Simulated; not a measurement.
**Geometry relaxation, with input and output: GaBH3O**

System: GaBH3O, multiplicity 2.
Method: PBE0/def2-SVP, UKS.

Figures and captions count atoms from 1; the log counts them from 0 in places.

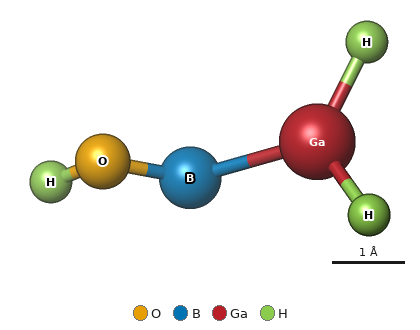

Figure 1. The starting structure (ball-and-stick view, seen at a tilt). Sticks mark near contacts.

### Summary

| quantity | value |
| --- | --- |
| outcome | converged |
| total energy | −2025.996741 hartree |
| basis functions | 75 |
| largest force | 0.006 eV/Å |
| ⟨S²⟩ | 0.753 |
| SCF solution under orbital rotations | stable |
| dipole moment | 3.30 D |
| hardware | 1 thread of Arm Neoverse V2, 112 GiB of memory available, shared host |
| wall time | 64 s |
| peak memory | 0.19 GiB |

### The input
```yaml
crystal:
  periodic: [false, false, false]
  atoms:
    - {symbol: O, position_ang: [-0.845500, -1.229100, 0.927100]}
    - {symbol: B, position_ang: [-0.031900, -0.664900, 0.017900]}
    - {symbol: Ga, position_ang: [0.202400, 1.406200, -0.190800]}
    - {symbol: H, position_ang: [-0.850900, -2.194300, 0.905900]}
    - {symbol: H, position_ang: [-0.691300, 2.232500, -1.186100]}
    - {symbol: H, position_ang: [1.318000, 2.185900, 0.596500]}
basis:
  gaussian: {orbitals: def2-SVP}
magnetization: {spin_polarized: true, initial_magnetization: 1}
hamiltonian: {xc: {name: PBE0}}
relax: {}
```

Launched with:
```bash
dft run in.yaml --threads 1 --pin off --max-ram 3480MiB --events-out events.jsonl --progress --plain --runs-dir runs
```

### What the program printed
```
The last accepted step is kept in runs//last_step.txt (removed where the run ends without a failure and the disk answers)
Functional definition: PBE0
  name "PBE0"
  parameter a = 0.25
  parameter kappa = 0.804
  parameter beta = 0.06672455060314922
  exchange = (1 - a)*pbe_x(kappa = kappa, mu = beta*pi^2/3) + a*exact_x
  correlation = pbe_c(beta = beta)
812 factors; integrals over basis functions are off by at most 2.5e-4 eV
mean field evaluation 1: about -55126.6961 eV, gradient 3.0e1 eV
mean field evaluation 2: about -55121.3717 eV, gradient 4.9e1 eV
mean field evaluation 4: about -55129.8356 eV, gradient 2.0e0 eV
mean field evaluation 8: about -55129.8706 eV, gradient 1.3e-1 eV
mean field evaluation 16: about -55129.8710 eV, gradient 8.3e-5 eV
mean field -55129.87104705 eV, -2025.9853926103 hartree, gradient 8.4e-5 eV, S^2 0.758410; 0 other end points of the search recorded, 0 dependent functions left out
the calculation of the forces begins
reference -55129.87107540 eV, -2025.9853936521 hartree; 24, 23 occupied and 51, 52 virtual orbitals, 812 factors
relax step   1: F+E_penalty+E_count = -55129.87104705 eV  Δ(F+E_penalty+E_count) = +0.000e0 eV  max|allowed force component| = 6.354e-1 eV/Å  Δτ_max = 0.0000 Å  (30 SCF iters, accepted)
these checks for a lower state are left out or cut short: starts, cluster_reference, orbital_swaps, neighbouring_geometries, increment
812 factors; integrals over basis functions are off by at most 2.5e-4 eV
mean field -55129.97686769 eV, -2025.9892814470 hartree, gradient 2.9e-5 eV, S^2 0.758070; 0 other end points of the search recorded, 0 dependent functions left out
[... from here on the field's lines of each further geometry are left out, up to the last ...]
relax step   2: F+E_penalty+E_count = -55129.97686769 eV  Δ(F+E_penalty+E_count) = -1.058e-1 eV  max|allowed force component| = 9.118e-1 eV/Å  Δτ_max = 0.1538 Å  (33 SCF iters, accepted)
relax step   3: F+E_penalty+E_count = -55130.06401713 eV  Δ(F+E_penalty+E_count) = -8.715e-2 eV  max|allowed force component| = 1.076e0 eV/Å  Δτ_max = 0.1948 Å  (35 SCF iters, accepted)
relax step   4: F+E_penalty+E_count = -55129.99088797 eV  Δ(F+E_penalty+E_count) = +7.313e-2 eV  max|allowed force component| = 2.864e0 eV/Å  Δτ_max = 0.2000 Å  (35 SCF iters, rejected (line search))
relax step   5: F+E_penalty+E_count = -55130.13258206 eV  Δ(F+E_penalty+E_count) = -6.856e-2 eV  max|allowed force component| = 2.230e-1 eV/Å  Δτ_max = 0.0974 Å  (32 SCF iters, accepted)
relax step   6: F+E_penalty+E_count = -55130.13579077 eV  Δ(F+E_penalty+E_count) = -3.209e-3 eV  max|allowed force component| = 3.962e-1 eV/Å  Δτ_max = 0.1000 Å  (33 SCF iters, accepted)
relax step   7: F+E_penalty+E_count = -55130.15633920 eV  Δ(F+E_penalty+E_count) = -2.055e-2 eV  max|allowed force component| = 2.987e-1 eV/Å  Δτ_max = 0.1023 Å  (35 SCF iters, accepted)
relax step   8: F+E_penalty+E_count = -55130.16242624 eV  Δ(F+E_penalty+E_count) = -6.087e-3 eV  max|allowed force component| = 2.289e-1 eV/Å  Δτ_max = 0.1561 Å  (32 SCF iters, accepted)
relax step   9: F+E_penalty+E_count = -55130.03821629 eV  Δ(F+E_penalty+E_count) = +1.242e-1 eV  max|allowed force component| = 2.269e0 eV/Å  Δτ_max = 0.1957 Å  (39 SCF iters, rejected (line search))
relax step  10: F+E_penalty+E_count = -55130.17549632 eV  Δ(F+E_penalty+E_count) = -1.307e-2 eV  max|allowed force component| = 1.777e-1 eV/Å  Δτ_max = 0.0448 Å  (35 SCF iters, accepted)
relax step  11: F+E_penalty+E_count = -55130.16881796 eV  Δ(F+E_penalty+E_count) = +6.678e-3 eV  max|allowed force component| = 5.869e-1 eV/Å  Δτ_max = 0.0938 Å  (34 SCF iters, rejected (line search))
relax step  12: F+E_penalty+E_count = -55130.17938097 eV  Δ(F+E_penalty+E_count) = -3.885e-3 eV  max|allowed force component| = 3.122e-2 eV/Å  Δτ_max = 0.0469 Å  (36 SCF iters, accepted)
relax step  13: F+E_penalty+E_count = -55130.17979672 eV  Δ(F+E_penalty+E_count) = -4.158e-4 eV  max|allowed force component| = 1.438e-2 eV/Å  Δτ_max = 0.0157 Å  (36 SCF iters, accepted)
relax step  14: F+E_penalty+E_count = -55130.17982695 eV  Δ(F+E_penalty+E_count) = -3.022e-5 eV  max|allowed force component| = 1.613e-2 eV/Å  Δτ_max = 0.0049 Å  (30 SCF iters, accepted)
the calculation of the forces begins
reference -55130.17986467 eV, -2025.9967414484 hartree; 24, 23 occupied and 51, 52 virtual orbitals, 812 factors
relax step  15: F+E_penalty+E_count = -55130.17983675 eV  Δ(F+E_penalty+E_count) = -9.807e-6 eV  max|allowed force component| = 4.627e-3 eV/Å  Δτ_max = 0.0019 Å  (30 SCF iters, accepted)
812 factors; integrals over basis functions are off by at most 2.3e-4 eV
mean field evaluation 128: about -55130.1798 eV, gradient 1.6e-2 eV
```

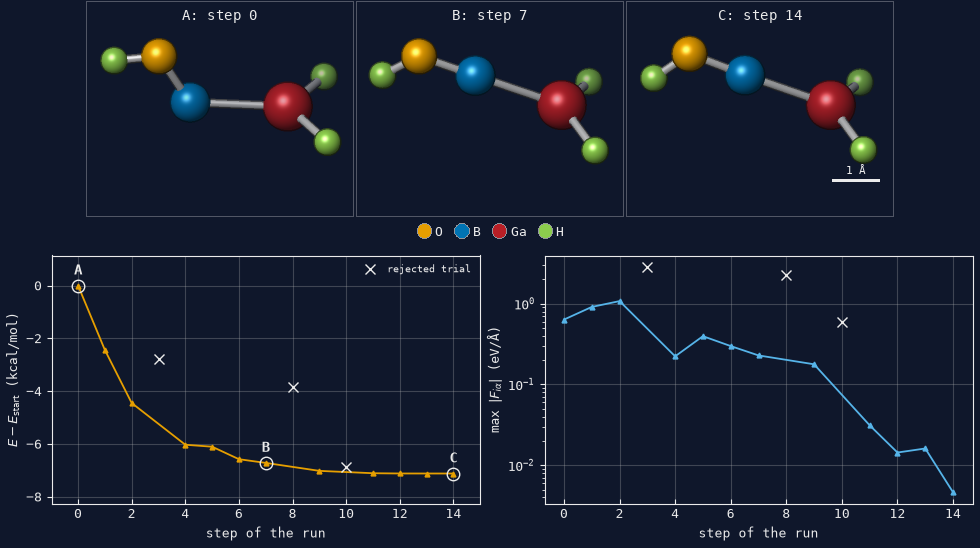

Figure 2. Frames of the relaxation (ball-and-stick view, seen at a tilt) above the curves, on which the letters mark them (the first geometry is step 0 here and step 1 in the log).

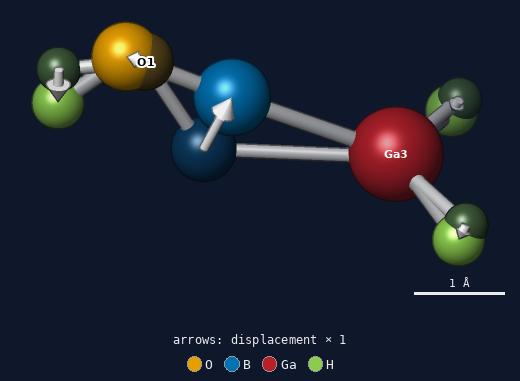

Figure 3. Start (faint) and end (solid) with the displacements as white arrows, at true length (ball-and-stick view, seen at a tilt). The two geometries are laid on each other by the best rigid fit. B2 moves most after the best rigid fit: 0.75 Å. Largest moves by element: B 0.75 Å, H 0.44 Å, O 0.22 Å, Ga 0.07 Å. Among the contacts that change: B2–Ga3 2.095 → 1.995 Å, O1–B2 1.344 → 1.310 Å, Ga3–H5 1.572 → 1.562 Å. Among the angles that change: O1–B2–Ga3 123.4° → 178.0°, H5–Ga3–H6 117.4° → 124.8°, B2–Ga3–H5 121.3° → 117.6°. Over 14 geometry steps the energy falls by 7.12 kcal/mol. Largest force component: 0.64 eV/Å at the start, 0.0046 eV/Å at the end. The line search rejected the trial steps at points 3, 8, 10 (counted from 0) and went back. (Atoms are counted from 1 in the order of the input.)

```
mean field -55130.17983675 eV, -2025.9967404226 hartree, gradient 1.2e-5 eV, S^2 0.753283; 1 other end points of the search recorded, 0 dependent functions left out
the calculation of the forces begins
reference -55130.17986467 eV, -2025.9967414484 hartree; 24, 23 occupied and 51, 52 virtual orbitals, 812 factors
Total energy: -55130.17986467 eV, -2025.9967414484 hartree
Atom 0 at    -0.905110    -1.426499     0.985548 Å, force     0.002936     0.001502    -0.004295 eV/Å
Atom 1 at    -0.457279    -0.290396     0.510546 Å, force    -0.001935    -0.004627     0.002815 eV/Å
Atom 2 at     0.184566     1.472484    -0.167250 Å, force     0.000365     0.000845    -0.000326 eV/Å
Atom 3 at    -0.565131    -2.236612     0.578969 Å, force    -0.001005     0.002515     0.002068 eV/Å
Atom 4 at    -0.614250     2.132435    -1.336475 Å, force     0.000029     0.000356    -0.000019 eV/Å
Atom 5 at     1.458004     2.084889     0.499161 Å, force    -0.000389    -0.000592    -0.000242 eV/Å
Dipole moment:    -0.023386    -0.685989     0.007870 e Å
```

### Trajectory as extended XYZ (Å, eV, eV/Å), 15 frames, from step=1 to step=15
```
6
Properties=species:S:1:pos:R:3:forces:R:3 step=1 energy=-55129.87105
O    -0.8455   -1.2291    0.9271    0.4763  -0.0753  -0.5471
B    -0.0319   -0.6649    0.0179   -0.5449   0.4336   0.6354
Ga    0.2024    1.4062   -0.1908   -0.0340  -0.1481   0.0322
H    -0.8509   -2.1943    0.9059   -0.0350  -0.1355   0.0375
H    -0.6913    2.2325   -1.1861    0.0198  -0.0354  -0.1217
H     1.3180    2.1859    0.5965    0.1178  -0.0394  -0.0363
6
Properties=species:S:1:pos:R:3:forces:R:3 step=2 energy=-55129.97687
O    -0.8798   -1.3089    0.9556    0.7845   0.0047  -0.8642
B    -0.1138   -0.5795    0.1162   -0.8172  -0.0236   0.9117
Ga    0.1708    1.4629   -0.1535    0.0327  -0.1267  -0.0372
H    -0.7982   -2.2740    0.8484   -0.0309   0.3414   0.0326
H    -0.6581    2.2416   -1.2505    0.0725  -0.0992   0.0271
H     1.3798    2.1942    0.5543   -0.0415  -0.0967  -0.0700
6
Properties=species:S:1:pos:R:3:forces:R:3 step=3 energy=-55130.06402
O    -0.8932   -1.3684    0.9825    0.9233   0.1809  -1.0764
B    -0.2195   -0.4661    0.2341   -0.8989  -0.8004   1.0220
Ga    0.1501    1.5000   -0.1297    0.1024   0.0650  -0.1219
H    -0.7307   -2.3124    0.7633   -0.0846   0.7352   0.1307
H    -0.6304    2.2152   -1.3023    0.0721  -0.0913   0.1084
H     1.4244    2.1680    0.5227   -0.1142  -0.0894  -0.0629
6
Properties=species:S:1:pos:R:3:forces:R:3 step=4 energy=-55129.99089 accepted=F
O    -0.8655   -1.3847    0.9388   -1.3455  -1.3947   1.4830
B    -0.3306   -0.3986    0.3669    1.2620   2.8636  -1.3849
Ga    0.2757    1.4498   -0.2770   -0.4193  -0.3284   0.4913
H    -0.6984   -2.2981    0.7389    0.2621  -0.8486  -0.3124
H    -0.6729    2.2129   -1.2660    0.1403  -0.1555  -0.1196
H     1.3925    2.1550    0.5689    0.1005  -0.1364  -0.1574
6
Properties=species:S:1:pos:R:3:forces:R:3 step=5 energy=-55130.13258
O    -0.8764   -1.3820    0.9632    0.0421   0.1001  -0.0663
B    -0.2754   -0.4180    0.2977   -0.1789  -0.0983   0.2230
Ga    0.1647    1.4948   -0.1464    0.0076   0.0611  -0.0163
H    -0.7093   -2.3075    0.7397    0.0997   0.0518  -0.1045
H    -0.6275    2.1981   -1.3034    0.0313  -0.0554  -0.0006
H     1.4247    2.1508    0.5196   -0.0017  -0.0592  -0.0353
6
Properties=species:S:1:pos:R:3:forces:R:3 step=6 energy=-55130.13579
O    -0.9384   -1.3981    0.9139    0.2824  -0.0133   0.0888
B    -0.3081   -0.3730    0.3808   -0.3962  -0.1833  -0.0512
Ga    0.1484    1.5042   -0.1551    0.1312   0.0135   0.0783
H    -0.6165   -2.2977    0.7423   -0.0391   0.2185  -0.1073
H    -0.6257    2.2116   -1.3182    0.0312  -0.0987  -0.0069
H     1.4411    2.0893    0.5067   -0.0095   0.0633  -0.0018
6
Properties=species:S:1:pos:R:3:forces:R:3 step=7 energy=-55130.15634
O    -0.9133   -1.3873    0.9468    0.1330  -0.2660  -0.0214
B    -0.3756   -0.3185    0.4116   -0.0952  -0.0342   0.0581
Ga    0.1704    1.5281   -0.1458   -0.0359  -0.2239  -0.0065
H    -0.5958   -2.2614    0.6596   -0.0850   0.2987   0.0096
H    -0.6570    2.1159   -1.3367    0.1130   0.0989   0.0297
H     1.4721    2.0595    0.5349   -0.0299   0.1263  -0.0696
6
Properties=species:S:1:pos:R:3:forces:R:3 step=8 energy=-55130.16243
O    -0.8512   -1.4406    1.0024   -0.2289   0.1171   0.1466
B    -0.4368   -0.2841    0.5510    0.1121   0.0518  -0.1701
Ga    0.1886    1.4909   -0.1621   -0.0156  -0.1937   0.0492
H    -0.6435   -2.2604    0.5361    0.1744   0.0387  -0.0757
H    -0.6138    2.1065   -1.3583    0.0011   0.0025   0.0846
H     1.4575    2.1240    0.5014   -0.0432  -0.0163  -0.0346
6
Properties=species:S:1:pos:R:3:forces:R:3 step=9 energy=-55130.03822 accepted=F
O    -1.0090   -1.4111    0.9229    1.7623  -2.0428  -0.7419
B    -0.4581   -0.3041    0.4667   -0.1703  -0.1400   0.1220
Ga    0.1895    1.4917   -0.1395   -0.0230  -0.0500  -0.0523
H    -0.4876   -2.2714    0.6538   -1.5405   2.2689   0.6420
H    -0.6322    2.1370   -1.3079    0.0695  -0.0081   0.0044
H     1.4982    2.0944    0.4746   -0.0980  -0.0280   0.0258
6
Properties=species:S:1:pos:R:3:forces:R:3 step=10 energy=-55130.17550
O    -0.8924   -1.4276    0.9940   -0.0912   0.0110   0.0809
B    -0.4296   -0.2971    0.5270    0.0278   0.1777  -0.0981
Ga    0.2086    1.4625   -0.1826   -0.0488  -0.0313   0.0995
H    -0.6095   -2.2413    0.5582    0.0789  -0.1051  -0.0421
H    -0.6239    2.1185   -1.3318    0.0133  -0.0235  -0.0054
H     1.4475    2.1214    0.5056    0.0199  -0.0289  -0.0348
6
Properties=species:S:1:pos:R:3:forces:R:3 step=11 energy=-55130.16882 accepted=F
O    -0.9457   -1.4264    0.9478    0.3639  -0.4523  -0.1594
B    -0.4741   -0.2819    0.5125   -0.0059  -0.0754  -0.0136
Ga    0.1944    1.4799   -0.1598   -0.0177  -0.0797   0.0151
H    -0.5279   -2.2461    0.6043   -0.3177   0.5869   0.1641
H    -0.6260    2.1225   -1.3242    0.0273   0.0212  -0.0132
H     1.4800    2.0883    0.4898   -0.0498  -0.0007   0.0070
6
Properties=species:S:1:pos:R:3:forces:R:3 step=12 energy=-55130.17938
O    -0.9082   -1.4287    0.9830   -0.0099   0.0307   0.0282
B    -0.4623   -0.2831    0.5302   -0.0041  -0.0042  -0.0226
Ga    0.1954    1.4645   -0.1721   -0.0163   0.0030   0.0205
H    -0.5644   -2.2304    0.5649    0.0149  -0.0312  -0.0151
H    -0.6178    2.1209   -1.3328    0.0003   0.0022  -0.0120
H     1.4580    2.0932    0.4973    0.0150  -0.0004   0.0011
6
Properties=species:S:1:pos:R:3:forces:R:3 step=13 energy=-55130.17980
O    -0.9049   -1.4270    0.9848   -0.0144   0.0003   0.0124
B    -0.4591   -0.2882    0.5157    0.0100   0.0047  -0.0055
Ga    0.1875    1.4709   -0.1673   -0.0055   0.0023  -0.0016
H    -0.5660   -2.2353    0.5746    0.0076  -0.0077  -0.0053
H    -0.6154    2.1278   -1.3357    0.0019   0.0027   0.0000
H     1.4587    2.0880    0.4985    0.0005  -0.0022   0.0000
6
Properties=species:S:1:pos:R:3:forces:R:3 step=14 energy=-55130.17983
O    -0.9065   -1.4268    0.9844    0.0086   0.0161  -0.0016
B    -0.4576   -0.2898    0.5120   -0.0097  -0.0151   0.0019
Ga    0.1852    1.4721   -0.1676    0.0023   0.0009   0.0032
H    -0.5639   -2.2362    0.5789   -0.0006  -0.0019  -0.0019
H    -0.6147    2.1320   -1.3361    0.0006  -0.0001  -0.0008
H     1.4584    2.0849    0.4989   -0.0012   0.0001  -0.0009
6
Properties=species:S:1:pos:R:3:forces:R:3 step=15 energy=-55130.17984
O    -0.9051   -1.4265    0.9855    0.0029   0.0015  -0.0043
B    -0.4573   -0.2904    0.5105   -0.0019  -0.0046   0.0028
Ga    0.1846    1.4725   -0.1673    0.0004   0.0008  -0.0003
H    -0.5651   -2.2366    0.5790   -0.0010   0.0025   0.0021
H    -0.6142    2.1324   -1.3365    0.0000   0.0004   0.0000
H     1.4580    2.0849    0.4992   -0.0004  -0.0006  -0.0002
```

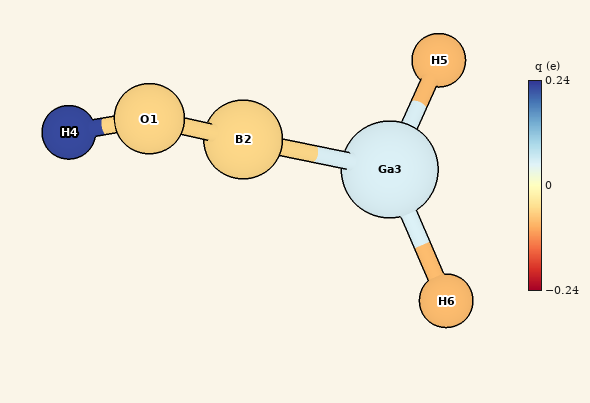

Figure 4. Mulliken charges, as the colour of each atom (ball-and-stick view, seen at a tilt; atoms are numbered from 1 in the order of the input). By element: O −0.06, B −0.06, Ga +0.05 and H −0.08 to +0.22 e.
